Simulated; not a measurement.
**Pt₂I₆− (doublet): energies up the ladder**

Aim: energies up the ladder, for Pt₂I₆− (doublet), with the cost of each level. Charge -1. Spin multiplicity 2.

Program: an electronic-structure code. Level of theory: the levels named in each step. These are calculated values, not measurements.

## Step 1: Starting point

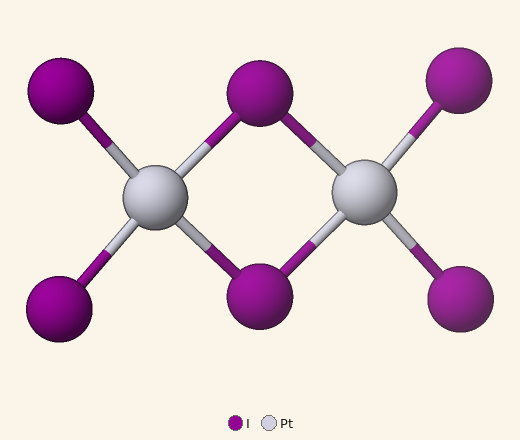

The starting structure, seen from a chosen angle (iodine purple, platinum light grey).

Structure file:

```xyz
8

I    -2.9161   -3.0629   -0.4929
Pt   -1.8365   -0.7547    0.1648
I    -4.1036    0.1799    1.1210
I     0.5591   -1.5189   -0.7236
Pt    1.8366    0.7544   -0.1649
I     2.9010    3.0864    0.4318
I     4.1187   -0.2033   -1.0598
I    -0.5591    1.5189    0.7236
```

## Step 2: A rough first relaxation, PBE-D4/def2-SVPD

File input.yaml:

```yaml
crystal:
  periodic: [false, false, false]
  atoms:
    - { symbol: I, position_ang: [-2.91614, -3.06294, -0.49287] }
    - { symbol: Pt, position_ang: [-1.83648, -0.75468, 0.16475] }
    - { symbol: I, position_ang: [-4.1036, 0.17986, 1.12096] }
    - { symbol: I, position_ang: [0.55907, -1.51892, -0.72355] }
    - { symbol: Pt, position_ang: [1.83659, 0.75436, -0.16489] }
    - { symbol: I, position_ang: [2.90103, 3.08643, 0.43176] }
    - { symbol: I, position_ang: [4.11871, -0.20334, -1.05985] }
    - { symbol: I, position_ang: [-0.55912, 1.5189, 0.72355] }
magnetization:
  spin_polarized: true
  initial_magnetization: 1
total_charge: -1
basis:
  gaussian: { orbitals: def2-SVPD }
hamiltonian:
  xc: pbe
  dispersion: d4
relax:
  f_tol: 0.03
  max_steps: 200
```

On the command line:

```console
$ dft run input.yaml --threads 8 --pin off --max-ram 22528MiB --backend cpu --events-out ev --progress --plain --runs-dir out
```

Output, cut to the lines that bear on the results:

```text
Warning: RAYON_NUM_THREADS=8 ignored (pool sized by the plan → 8); use --threads N
[...]
Functional definition: PBE
[...]
2962 factors; their error is unknown
[...]
mean field -55112.45042691 eV, -2025.3451966284 hartree, gradient 7.6e-6 eV, S^2 0.750557; 10 other end points of the search recorded, 0 dependent functions left out
[...]
reference -55112.45049655 eV, -2025.3451991876 hartree; 94, 93 occupied and 186, 187 virtual orbitals, 2962 factors
relax step   1: F+E_penalty+E_count = -55113.32261847 eV  Δ(F+E_penalty+E_count) = +0.000e0 eV  max|allowed force component| = 1.946e-1 eV/Å  Δτ_max = 0.0000 Å  (408 SCF iters, accepted)
[...]
relax step   3: F+E_penalty+E_count = -55113.33177889 eV  Δ(F+E_penalty+E_count) = -9.160e-3 eV  max|allowed force component| = 8.680e-2 eV/Å  Δτ_max = 0.0587 Å  (125 SCF iters, accepted)
[...]
relax step   4: F+E_penalty+E_count = -55113.33384411 eV  Δ(F+E_penalty+E_count) = -2.065e-3 eV  max|allowed force component| = 2.306e-2 eV/Å  Δτ_max = 0.0210 Å  (125 SCF iters, accepted)
2962 factors; their error is unknown
[...]
mean field -55112.45767780 eV, -2025.3454630936 hartree, gradient 3.1e-6 eV, S^2 0.750545; 12 other end points of the search recorded, 0 dependent functions left out
[...]
reference -55112.45774726 eV, -2025.3454656462 hartree; 94, 93 occupied and 186, 187 virtual orbitals, 2962 factors
Total energy: -55113.33391357 eV, -2025.3776641644 hartree
Atom 0 at    -2.864667    -3.072077    -0.480616 Å, force     0.005673     0.021547     0.008604 eV/Å
Atom 1 at    -1.804393    -0.741170     0.161497 Å, force    -0.010086    -0.003864     0.000975 eV/Å
Atom 2 at    -4.075777     0.221382     1.101797 Å, force     0.017999    -0.012067    -0.010799 eV/Å
Atom 3 at     0.567802    -1.542334    -0.733585 Å, force    -0.008439     0.023042     0.010899 eV/Å
Atom 4 at     1.804409     0.741070    -0.161536 Å, force     0.010045     0.004377    -0.000779 eV/Å
Atom 5 at     2.861426     3.077139     0.467298 Å, force    -0.005196    -0.023050    -0.005922 eV/Å
Atom 6 at     4.079057    -0.226579    -1.088544 Å, force    -0.018544     0.013077     0.007949 eV/Å
Atom 7 at    -0.567796     1.542239     0.733548 Å, force     0.008548    -0.023063    -0.010927 eV/Å
Dipole moment:    -0.000003    -0.000061    -0.000023 e Å
```

Run time: 69 s. Hardware: 8 threads of AMD EPYC 9R45 (Zen 5), shared host; peak memory 2 GiB.

Step by step:

| step | E - E(step 1) (eV) | largest force component (eV/Å) |
| --- | --- | --- |
| 1 | 0.0000 | 0.1946 |
| 2 | 0.1656 | 0.4838 |
| 3 | -0.0092 | 0.0868 |
| 4 | -0.0112 | 0.0231 |

Step 1 is the start. Step 2 was tried and not accepted.

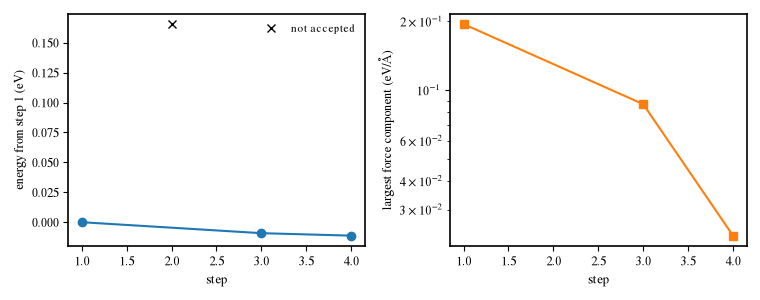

Energy and largest force along the relaxation.

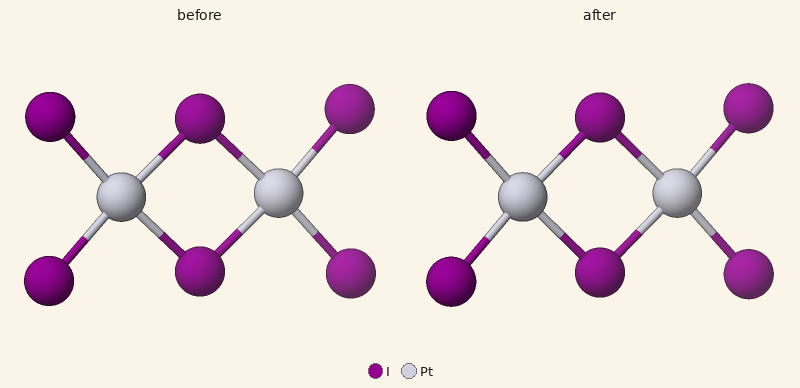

The structure before (left) and after (right) the relaxation, drawn at the same scale.

Before: Bond lengths: I1–Pt2 2.632 Å, Pt2–I3 2.632 Å, Pt2–I4 2.667 Å, I4–Pt5 2.667 Å, Pt5–I6 2.632 Å, Pt5–I7 2.632 Å, Pt2–I8 2.667 Å, Pt5–I8 2.667 Å. Angles: I1–Pt2–I3 92.8°, I1–Pt2–I4 91.9°, I1–Pt2–I8 175.2°, I3–Pt2–I4 175.2°, I3–Pt2–I8 91.9°, I4–Pt2–I8 83.3°, Pt2–I4–Pt5 96.7°, I4–Pt5–I6 175.2°, I4–Pt5–I7 91.9°, I4–Pt5–I8 83.3°, I6–Pt5–I7 92.8°, I6–Pt5–I8 91.9°, I7–Pt5–I8 175.2°, Pt2–I8–Pt5 96.7°.

After: Bond lengths: I1–Pt2 2.640 Å, Pt2–I3 2.640 Å, Pt2–I4 2.659 Å, I4–Pt5 2.659 Å, Pt5–I6 2.640 Å, Pt5–I7 2.640 Å, Pt2–I8 2.659 Å, Pt5–I8 2.659 Å. Angles: I1–Pt2–I3 93.6°, I1–Pt2–I4 90.6°, I1–Pt2–I8 175.8°, I3–Pt2–I4 175.8°, I3–Pt2–I8 90.6°, I4–Pt2–I8 85.2°, Pt2–I4–Pt5 94.8°, I4–Pt5–I6 175.8°, I4–Pt5–I7 90.6°, I4–Pt5–I8 85.2°, I6–Pt5–I7 93.6°, I6–Pt5–I8 90.6°, I7–Pt5–I8 175.8°, Pt2–I8–Pt5 94.8°.

## Step 3: Relaxation, PBE0-D4/def2-TZVPD

File input.yaml:

```yaml
crystal:
  periodic: [false, false, false]
  atoms:
    - { symbol: I, position_ang: [-2.86466717, -3.0720771, -0.48061609] }
    - { symbol: Pt, position_ang: [-1.80439331, -0.74116988, 0.16149722] }
    - { symbol: I, position_ang: [-4.07577698, 0.22138186, 1.10179726] }
    - { symbol: I, position_ang: [0.56780182, -1.54233406, -0.73358484] }
    - { symbol: Pt, position_ang: [1.80440861, 0.74106966, -0.16153555] }
    - { symbol: I, position_ang: [2.86142612, 3.07713943, 0.46729835] }
    - { symbol: I, position_ang: [4.07905662, -0.22657909, -1.08854406] }
    - { symbol: I, position_ang: [-0.5677957, 1.54223919, 0.73354771] }
magnetization:
  spin_polarized: true
  initial_magnetization: 1
total_charge: -1
basis:
  gaussian: { orbitals: def2-TZVPD }
hamiltonian:
  xc: pbe0
  dispersion: d4
relax:
  f_tol: 0.002
  max_steps: 150
```

On the command line:

```console
$ dft run input.yaml --threads 8 --pin off --max-ram 22528MiB --backend cpu --events-out ev --progress --plain --runs-dir out
```

Output, cut to the lines that bear on the results:

```text
Warning: RAYON_NUM_THREADS=8 ignored (pool sized by the plan → 8); use --threads N
[...]
Functional definition: PBE0
[...]
3578 factors; their error is unknown
[...]
mean field -55115.00655975 eV, -2025.4391327776 hartree, gradient 9.0e-6 eV, S^2 0.752812; 20 other end points of the search recorded, 0 dependent functions left out
[...]
reference -55115.00662834 eV, -2025.4391352983 hartree; 94, 93 occupied and 346, 347 virtual orbitals, 3578 factors
relax step   1: F+E_penalty+E_count = -55115.78375003 eV  Δ(F+E_penalty+E_count) = +0.000e0 eV  max|allowed force component| = 6.834e-1 eV/Å  Δτ_max = 0.0000 Å  (627 SCF iters, accepted)
[...]
relax step   6: F+E_penalty+E_count = -55115.92664193 eV  Δ(F+E_penalty+E_count) = -6.353e-6 eV  max|allowed force component| = 2.371e-3 eV/Å  Δτ_max = 0.0025 Å  (153 SCF iters, accepted)
[...]
reference -55115.12963059 eV, -2025.4436555474 hartree; 94, 93 occupied and 346, 347 virtual orbitals, 3578 factors
Total energy: -55115.92671930 eV, -2025.4729480173 hartree
Atom 0 at    -2.813014    -3.011671    -0.462943 Å, force     0.000174    -0.000023     0.000119 eV/Å
Atom 1 at    -1.769579    -0.726858     0.158373 Å, force    -0.000087    -0.000035     0.000007 eV/Å
Atom 2 at    -4.000119     0.213251     1.072731 Å, force     0.000088     0.000129    -0.000143 eV/Å
Atom 3 at     0.551569    -1.498241    -0.712679 Å, force     0.000003    -0.000007    -0.000002 eV/Å
Atom 4 at     1.769595     0.726774    -0.158408 Å, force     0.000086     0.000035    -0.000007 eV/Å
Atom 5 at     2.812682     3.012126     0.461513 Å, force    -0.000103    -0.000087     0.000164 eV/Å
Atom 6 at     4.000481    -0.213868    -1.071370 Å, force    -0.000158    -0.000021    -0.000141 eV/Å
Atom 7 at    -0.551553     1.498155     0.712644 Å, force    -0.000003     0.000007     0.000002 eV/Å
Dipole moment:     0.000001    -0.000002    -0.000001 e Å
```

It took 15 min on 8 threads of AMD EPYC 9R45 (Zen 5), shared host; peak memory 8.4 GiB.

Relaxation path:

| step | E - E(step 1) (eV) | largest force component (eV/Å) |
| --- | --- | --- |
| 1 | 0.0000 | 0.6834 |
| 2 | 0.1111 | 1.4559 |
| 3 | -0.1418 | 0.0718 |
| 4 | -0.1351 | 0.1152 |
| 5 | -0.1429 | 0.0084 |
| 6 | -0.1429 | 0.0024 |
| 7 | -0.1429 | 0.0002 |

Step 1 is the start. Steps 2, 4 were tried and not accepted.

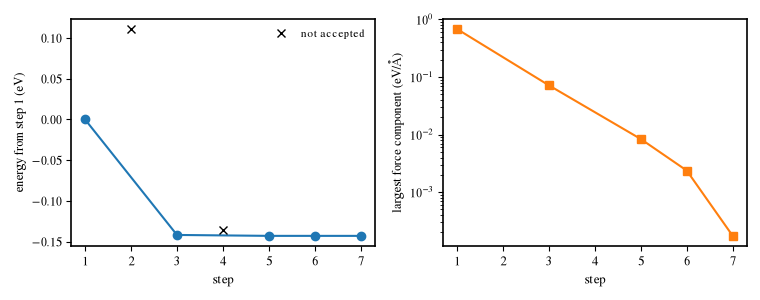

Energy and largest force along the relaxation.

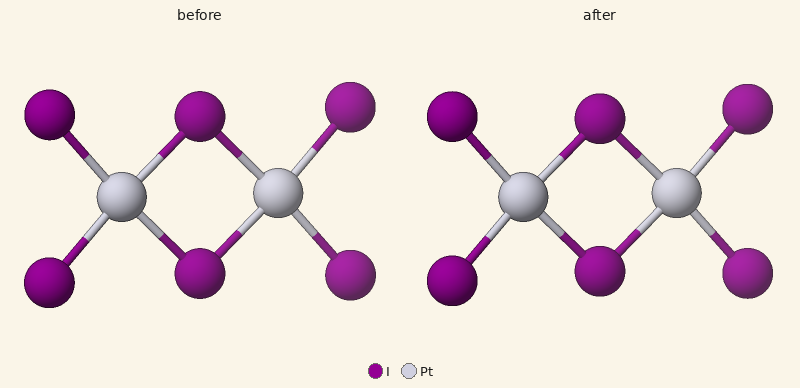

The structure before (left) and after (right) the relaxation, drawn at the same scale.

Before: Bond lengths: I1–Pt2 2.640 Å, Pt2–I3 2.640 Å, Pt2–I4 2.659 Å, I4–Pt5 2.659 Å, Pt5–I6 2.640 Å, Pt5–I7 2.640 Å, Pt2–I8 2.659 Å, Pt5–I8 2.659 Å. Angles: I1–Pt2–I3 93.6°, I1–Pt2–I4 90.6°, I1–Pt2–I8 175.8°, I3–Pt2–I4 175.8°, I3–Pt2–I8 90.6°, I4–Pt2–I8 85.2°, Pt2–I4–Pt5 94.8°, I4–Pt5–I6 175.8°, I4–Pt5–I7 90.6°, I4–Pt5–I8 85.2°, I6–Pt5–I7 93.6°, I6–Pt5–I8 90.6°, I7–Pt5–I8 175.8°, Pt2–I8–Pt5 94.8°.

After: Bond lengths: I1–Pt2 2.588 Å, Pt2–I3 2.588 Å, Pt2–I4 2.596 Å, I4–Pt5 2.596 Å, Pt5–I6 2.588 Å, Pt5–I7 2.588 Å, Pt2–I8 2.596 Å, Pt5–I8 2.596 Å. Angles: I1–Pt2–I3 93.3°, I1–Pt2–I4 91.0°, I1–Pt2–I8 175.7°, I3–Pt2–I4 175.7°, I3–Pt2–I8 91.0°, I4–Pt2–I8 84.7°, Pt2–I4–Pt5 95.3°, I4–Pt5–I6 175.7°, I4–Pt5–I7 91.0°, I4–Pt5–I8 84.7°, I6–Pt5–I7 93.3°, I6–Pt5–I8 91.0°, I7–Pt5–I8 175.7°, Pt2–I8–Pt5 95.3°.

## Step 4: Relaxation, PBE0-D4/def2-SVPD

File input.yaml:

```yaml
crystal:
  periodic: [false, false, false]
  atoms:
    - { symbol: I, position_ang: [-2.81301444, -3.01167075, -0.46294337] }
    - { symbol: Pt, position_ang: [-1.76957933, -0.72685758, 0.15837268] }
    - { symbol: I, position_ang: [-4.00011936, 0.21325106, 1.07273146] }
    - { symbol: I, position_ang: [0.5515693, -1.49824069, -0.71267944] }
    - { symbol: Pt, position_ang: [1.76959468, 0.72677432, -0.15840769] }
    - { symbol: I, position_ang: [2.81268163, 3.01212625, 0.46151264] }
    - { symbol: I, position_ang: [4.00048076, -0.2138681, -1.07137033] }
    - { symbol: I, position_ang: [-0.55155323, 1.49815549, 0.71264404] }
magnetization:
  spin_polarized: true
  initial_magnetization: 1
total_charge: -1
basis:
  gaussian: { orbitals: def2-SVPD }
hamiltonian:
  xc: pbe0
  dispersion: d4
relax:
  f_tol: 0.004
  max_steps: 80
```

On the command line:

```console
$ dft run input.yaml --threads 8 --pin off --max-ram 22528MiB --backend cpu --events-out ev --progress --plain --runs-dir out
```

Output, cut to the lines that bear on the results:

```text
Warning: RAYON_NUM_THREADS=8 ignored (pool sized by the plan → 8); use --threads N
[...]
Functional definition: PBE0
[...]
3746 factors; integrals over basis functions are off by at most 8.6e-5 eV
[...]
mean field -55112.95835312 eV, -2025.3638625721 hartree, gradient 9.8e-7 eV, S^2 0.752515; 12 other end points of the search recorded, 0 dependent functions left out
[...]
reference -55112.95840809 eV, -2025.3638645922 hartree; 94, 93 occupied and 186, 187 virtual orbitals, 3746 factors
relax step   1: F+E_penalty+E_count = -55113.75544183 eV  Δ(F+E_penalty+E_count) = +0.000e0 eV  max|allowed force component| = 4.615e-1 eV/Å  Δτ_max = 0.0000 Å  (811 SCF iters, accepted)
[...]
relax step   5: F+E_penalty+E_count = -55113.79773239 eV  Δ(F+E_penalty+E_count) = -1.802e-3 eV  max|allowed force component| = 1.390e-2 eV/Å  Δτ_max = 0.0127 Å  (136 SCF iters, accepted)
[...]
reference -55113.01087432 eV, -2025.3657926908 hartree; 94, 93 occupied and 186, 187 virtual orbitals, 3746 factors
Total energy: -55113.79785580 eV, -2025.3947137266 hartree
Atom 0 at    -2.844339    -3.038941    -0.465256 Å, force    -0.000411    -0.001043    -0.000211 eV/Å
Atom 1 at    -1.786540    -0.733824     0.159891 Å, force     0.001671     0.000686    -0.000150 eV/Å
Atom 2 at    -4.040722     0.210979     1.081482 Å, force    -0.000984     0.000470     0.000335 eV/Å
Atom 3 at     0.561569    -1.525404    -0.725600 Å, force    -0.000038     0.000103     0.000049 eV/Å
Atom 4 at     1.786555     0.733741    -0.159926 Å, force    -0.001671    -0.000686     0.000150 eV/Å
Atom 5 at     2.844180     3.039128     0.464526 Å, force     0.000447     0.000986     0.000357 eV/Å
Atom 6 at     4.040910    -0.211327    -1.080821 Å, force     0.000947    -0.000413    -0.000482 eV/Å
Atom 7 at    -0.561553     1.525318     0.725565 Å, force     0.000038    -0.000103    -0.000049 eV/Å
Dipole moment:    -0.000000    -0.000000     0.000000 e Å
```

Wall time 6.2 min (8 threads of AMD EPYC 9R45 (Zen 5), shared host); peak memory 3.7 GiB.

Relaxation path:

| step | energy from step 1 (eV) | largest force component (eV/Å) |
| --- | --- | --- |
| 1 | 0.0000 | 0.4615 |
| 2 | 0.0541 | 0.7441 |
| 3 | -0.0405 | 0.1104 |
| 4 | -0.0401 | 0.0875 |
| 5 | -0.0423 | 0.0139 |
| 6 | -0.0424 | 0.0017 |

Step 1 is the start. Steps 2, 4 were tried and not accepted.

Before: Bond lengths: I1–Pt2 2.588 Å, Pt2–I3 2.588 Å, Pt2–I4 2.596 Å, I4–Pt5 2.596 Å, Pt5–I6 2.588 Å, Pt5–I7 2.588 Å, Pt2–I8 2.596 Å, Pt5–I8 2.596 Å. Angles: I1–Pt2–I3 93.3°, I1–Pt2–I4 91.0°, I1–Pt2–I8 175.7°, I3–Pt2–I4 175.7°, I3–Pt2–I8 91.0°, I4–Pt2–I8 84.7°, Pt2–I4–Pt5 95.3°, I4–Pt5–I6 175.7°, I4–Pt5–I7 91.0°, I4–Pt5–I8 84.7°, I6–Pt5–I7 93.3°, I6–Pt5–I8 91.0°, I7–Pt5–I8 175.7°, Pt2–I8–Pt5 95.3°.

After: Bond lengths: I1–Pt2 2.612 Å, Pt2–I3 2.612 Å, Pt2–I4 2.631 Å, I4–Pt5 2.631 Å, Pt5–I6 2.612 Å, Pt5–I7 2.612 Å, Pt2–I8 2.631 Å, Pt5–I8 2.631 Å. Angles: I1–Pt2–I3 93.1°, I1–Pt2–I4 90.9°, I1–Pt2–I8 176.0°, I3–Pt2–I4 176.0°, I3–Pt2–I8 90.9°, I4–Pt2–I8 85.1°, Pt2–I4–Pt5 94.9°, I4–Pt5–I6 176.0°, I4–Pt5–I7 90.9°, I4–Pt5–I8 85.1°, I6–Pt5–I7 93.1°, I6–Pt5–I8 90.9°, I7–Pt5–I8 176.0°, Pt2–I8–Pt5 94.9°.

## Step 5: Frequencies, PBE0-D4/def2-SVPD

File input.yaml:

```yaml
crystal:
  periodic: [false, false, false]
  atoms:
    - { symbol: I, position_ang: [-2.84433933, -3.03894149, -0.46525592] }
    - { symbol: Pt, position_ang: [-1.78653993, -0.73382362, 0.15989079] }
    - { symbol: I, position_ang: [-4.04072198, 0.21097926, 1.08148206] }
    - { symbol: I, position_ang: [0.56156931, -1.52540354, -0.72560009] }
    - { symbol: Pt, position_ang: [1.7865552, 0.73374056, -0.15992572] }
    - { symbol: I, position_ang: [2.84418005, 3.0391277, 0.46452561] }
    - { symbol: I, position_ang: [4.04090987, -0.21132703, -1.08082127] }
    - { symbol: I, position_ang: [-0.56155318, 1.52531814, 0.72556453] }
magnetization:
  spin_polarized: true
  initial_magnetization: 1
total_charge: -1
basis:
  gaussian: { orbitals: def2-SVPD }
hamiltonian:
  xc: pbe0
  dispersion: d4
phonons: {}
```

On the command line:

```console
$ dft run input.yaml --threads 8 --pin off --max-ram 22528MiB --backend cpu --events-out ev --progress --plain --runs-dir out
```

Output, cut to the lines that bear on the results:

```text
Warning: RAYON_NUM_THREADS=8 ignored (pool sized by the plan → 8); use --threads N
[...]
Functional definition: PBE0
[...]
3746 factors; integrals over basis functions are off by at most 8.2e-5 eV
[...]
mean field -55113.01081873 eV, -2025.3657906479 hartree, gradient 2.8e-6 eV, S^2 0.752509; 13 other end points of the search recorded, 0 dependent functions left out
[...]
reference -55113.01087432 eV, -2025.3657926908 hartree; 94, 93 occupied and 186, 187 virtual orbitals, 3746 factors
[...]
3746 factors; integrals over basis functions are off by at most 8.2e-5 eV
mean field -55113.01075517 eV, -2025.3657883120 hartree, gradient 4.6e-6 eV, S^2 0.752509; 0 other end points of the search recorded, 0 dependent functions left out
[...]
reference -55113.01081075 eV, -2025.3657903548 hartree; 94, 93 occupied and 186, 187 virtual orbitals, 3746 factors
[...]
Total energy: -55113.79785580 eV, -2025.3947137266 hartree
Atom 0 at    -2.844339    -3.038941    -0.465256 Å, force    -0.000411    -0.001043    -0.000210 eV/Å
Atom 1 at    -1.786540    -0.733824     0.159891 Å, force     0.001671     0.000686    -0.000150 eV/Å
Atom 2 at    -4.040722     0.210979     1.081482 Å, force    -0.000984     0.000470     0.000335 eV/Å
Atom 3 at     0.561569    -1.525404    -0.725600 Å, force    -0.000038     0.000103     0.000049 eV/Å
Atom 4 at     1.786555     0.733741    -0.159926 Å, force    -0.001671    -0.000686     0.000150 eV/Å
Atom 5 at     2.844180     3.039128     0.464526 Å, force     0.000447     0.000986     0.000357 eV/Å
Atom 6 at     4.040910    -0.211327    -1.080821 Å, force     0.000947    -0.000413    -0.000482 eV/Å
Atom 7 at    -0.561553     1.525318     0.725565 Å, force     0.000038    -0.000103    -0.000049 eV/Å
Dipole moment:     0.000000     0.000000     0.000000 e Å
Vibrations: 15.18 21.27 30.00 41.48 56.62 59.76 70.93 74.84 83.50 91.55 94.92 134.41 159.52 160.38 198.42 201.64 202.00 202.09 cm⁻¹, zero-point energy 0.117692 eV
```

Wall time 4.2 min (8 threads of AMD EPYC 9R45 (Zen 5), shared host); peak memory 3.7 GiB.

Harmonic frequencies (cm⁻¹; negative: imaginary): 15, 21, 30, 41, 57, 60, 71, 75, 84, 92, 95, 134, 160, 160, 198, 202, 202, 202.

## Step 6: Single point, PBE-D4/def2-TZVPPD

File input.yaml:

```yaml
crystal:
  periodic: [false, false, false]
  atoms:
    - { symbol: I, position_ang: [-2.81301444, -3.01167075, -0.46294337] }
    - { symbol: Pt, position_ang: [-1.76957933, -0.72685758, 0.15837268] }
    - { symbol: I, position_ang: [-4.00011936, 0.21325106, 1.07273146] }
    - { symbol: I, position_ang: [0.5515693, -1.49824069, -0.71267944] }
    - { symbol: Pt, position_ang: [1.76959468, 0.72677432, -0.15840769] }
    - { symbol: I, position_ang: [2.81268163, 3.01212625, 0.46151264] }
    - { symbol: I, position_ang: [4.00048076, -0.2138681, -1.07137033] }
    - { symbol: I, position_ang: [-0.55155323, 1.49815549, 0.71264404] }
magnetization:
  spin_polarized: true
  initial_magnetization: 1
total_charge: -1
basis:
  gaussian: { orbitals: def2-TZVPPD.json }
hamiltonian:
  xc: pbe
  dispersion: d4
```

On the command line:

```console
$ dft run input.yaml --threads 8 --pin off --max-ram 22528MiB --backend cpu --events-out ev --progress --plain --runs-dir out
```

Output, cut to the lines that bear on the results:

```text
Warning: RAYON_NUM_THREADS=8 ignored (pool sized by the plan → 8); use --threads N
[...]
Functional definition: PBE
[...]
3286 factors; their error is unknown
[...]
mean field -55114.65949443 eV, -2025.4263783625 hartree, gradient 2.0e-6 eV, S^2 0.750663; 7 other end points of the search recorded, 0 dependent functions left out
reference -55114.65958911 eV, -2025.4263818418 hartree; 94, 93 occupied and 378, 379 virtual orbitals, 3286 factors
Total energy: -55115.55980421 eV, -2025.4594641364 hartree
```

It took 61 s on 8 threads of AMD EPYC 9R45 (Zen 5), shared host; peak memory 4.7 GiB.

## Step 7: Single point, r2SCAN-D4/def2-TZVPPD

input.yaml: that of step 6 with these lines changed.

```diff
@@ -18,3 +18,3 @@
 hamiltonian:
-  xc: pbe
+  xc: r2scan
   dispersion: d4
```

On the command line:

```console
$ dft run input.yaml --threads 8 --pin off --max-ram 22528MiB --backend cpu --events-out ev --progress --plain --runs-dir out
```

Output, cut to the lines that bear on the results:

```text
Warning: RAYON_NUM_THREADS=8 ignored (pool sized by the plan → 8); use --threads N
[...]
Functional definition: r2SCAN
[...]
3286 factors; their error is unknown
[...]
mean field -55136.02284617 eV, -2026.2114670583 hartree, gradient 2.9e-6 eV, S^2 0.751580; 11 other end points of the search recorded, 0 dependent functions left out
reference -55136.02290006 eV, -2026.2114690387 hartree; 94, 93 occupied and 378, 379 virtual orbitals, 3286 factors
Total energy: -55136.21446537 eV, -2026.2185089338 hartree
```

It took 2.7 min on 8 threads of AMD EPYC 9R45 (Zen 5), shared host; peak memory 5.2 GiB.

## Step 8: Single point, B3LYP-D4/def2-TZVPPD

input.yaml: that of step 7 with these lines changed.

```diff
@@ -18,3 +18,3 @@
 hamiltonian:
-  xc: r2scan
+  xc: { name: B3LYP }
   dispersion: d4
```

On the command line:

```console
$ dft run input.yaml --threads 8 --pin off --max-ram 22528MiB --backend cpu --events-out ev --progress --plain --runs-dir out
```

Output, cut to the lines that bear on the results:

```text
Warning: RAYON_NUM_THREADS=8 ignored (pool sized by the plan → 8); use --threads N
[...]
Functional definition: B3LYP
[...]
3476 factors; their error is unknown
[...]
mean field -55130.53286714 eV, -2026.0097140501 hartree, gradient 3.3e-6 eV, S^2 0.752074; 13 other end points of the search recorded, 0 dependent functions left out
reference -55130.53323903 eV, -2026.0097277169 hartree; 94, 93 occupied and 378, 379 virtual orbitals, 3476 factors
Total energy: -55132.03900927 eV, -2026.0650637523 hartree
```

Run time: 6.8 min. Hardware: 8 threads of AMD EPYC 9R45 (Zen 5), shared host; peak memory 8.2 GiB.

[end of part 1 of 2]
